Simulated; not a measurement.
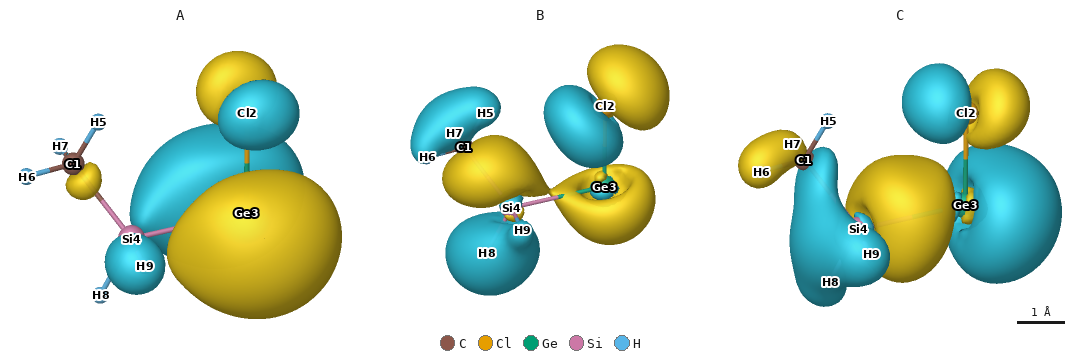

Figure. CH5ClGeSi. Three frontier orbitals at ±0.08 Å⁻³ᐟ² (yellow and cyan are the two phases), in no order.

Geometry: r2SCAN-D4/def2-SVP.

These are results of isolated molecule in a Gaussian basis; Kohn-Sham density functional theory, functional PBE0, not measurements.

```xyz
9

C    -0.9052   -0.2076    2.3947
Cl    0.1049    1.7111   -0.4851
Ge   -1.4577    0.3155   -1.2116
Si   -1.2398   -1.1372    0.7886
H    -0.0697    0.4944    2.2507
H    -0.6470   -0.9041    3.2080
H    -1.7887    0.3712    2.7065
H    -2.4238   -2.0492    0.9305
H    -0.0671   -2.0163    0.4433
```

Which picture is the HOMO−1, the HOMO and the LUMO?

Answer. B is the HOMO−1 (−9.04 eV). Its weight (Hirshfeld) is mainly on Cl2 (about 35 %), Si4 (about 20 %), C1 (about 15 %), Ge3 (about 15 %) and H8 (about 10 %). C is the HOMO (−6.39 eV). It lies mainly on Ge3 (about 50 %), Si4 (about 25 %) and Cl2 (about 15 %). A is the LUMO (−3.19 eV). Its weight (Hirshfeld) is mainly on Ge3 (about 75 %) and Cl2 (about 10 %).

What is the HOMO–LUMO gap?

Answer. 3.20 eV between the orbital energies.

Timing: the run behind this (9 atoms in its input) took 7.8 s of wall time on 2 threads of Intel Xeon 6975P-C (Granite Rapids). Launch command: `dft run input.yaml --threads 2 --pin off --max-ram 4350MiB --events-out events.jsonl --progress --plain --runs-dir runs`. The host was shared, so the time is rough. The program was a development build.
